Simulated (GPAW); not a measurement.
# Deformation density of LiCl

LiCl, cubic, space group Fm3̄m (No. 225); a = 5.158 Å. Plotted is the PBE density from GPAW (a 550 eV cutoff and 6 × 6 × 6 k-points) minus the superposed densities of free spherical atoms, in a plane that holds the shortest Cl–Li distance. The cell and the atoms were relaxed with PBE first. Red marks more electrons than in the free atoms, blue fewer; grey discs hide the 0.65 Å about each nucleus in or near the plane.

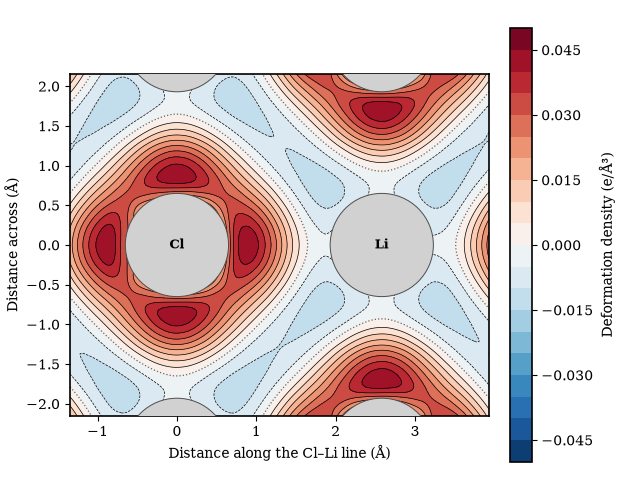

Cl and Li are 2.58 Å apart. Along the line between them the deformation density peaks 0.89 Å from Cl, at 0.048 e/Å³; halfway it is 0.023 e/Å³. With so little density gathered halfway the bonding is mostly ionic. Summed over the region nearest to each atom, the charges are Cl −0.17 e and Li +0.17 e (positive: electrons lost). In the whole cell, more than half an ångström from the nuclei, the deformation density runs from −0.019 to 0.048 e/Å³.

Unless a measurement is named, the values are calculated.

The run (GPAW, SCF and density, PBE, LiCl, 2 atoms, k-mesh 6×6×6, cutoff 550 eV) took 4.4 s on 4 MPI ranks of Arm Neoverse V1, shared host.
